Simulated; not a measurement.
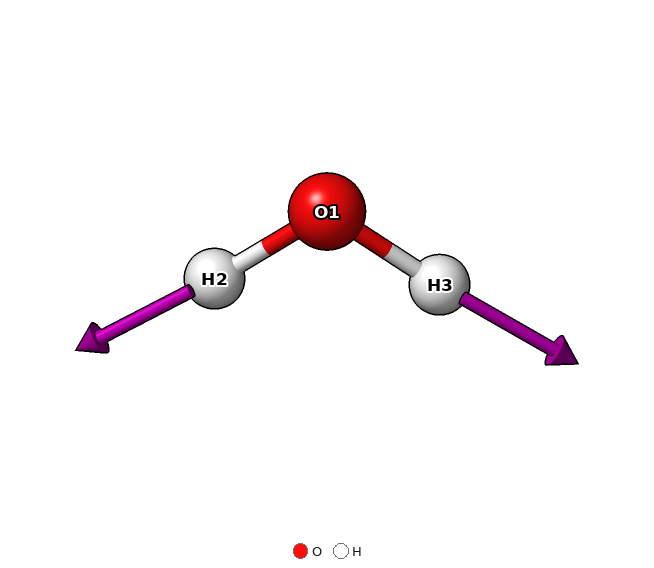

The arrows show one normal mode. Harmonic vibrations computed with RKS PBE0-D4/def2-TZVP at a stationary point of the same level.

> What kind of motion is it?

Mostly in-phase stretching of 2 O–H bonds.

> At what wavenumber does it lie?

3852 cm⁻¹; it is mode 2 of 3 counted from the lowest.

The PBE0-D4/def2-TZVP vibrational analysis behind this (3 atoms in its input) needed 1.4 s (wall time) on 4 threads of Intel Xeon at 2.5 GHz. The host was shared with other jobs. The program was a development build.
